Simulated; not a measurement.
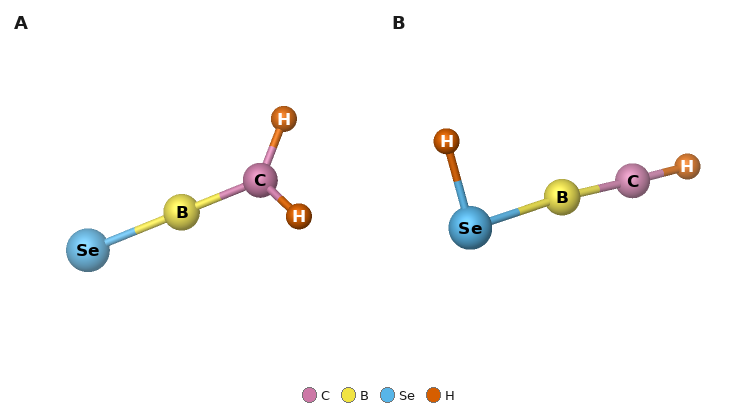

2 stationary structures of one formula. The species has charge +1 and is a spin singlet. Geometries: PBE0-D4/def2-TZVP. Electronic energies: RHF-CCSD(T) (frozen core)/def2-TZVPP, without zero-point energy. No frequency run is at hand to confirm each as a minimum.

> Rank them by energy, lowest first.

A is lowest; B lies 45.9 kcal/mol above it.

Of two timed runs behind this (CCSD(T)/def2-TZVPP; inputs of 5 atoms), the shorter took 12 s of wall time and the longer 15 s, on 2 threads of Intel Xeon Platinum 8488C. The hosts were shared, and the program was a development build.
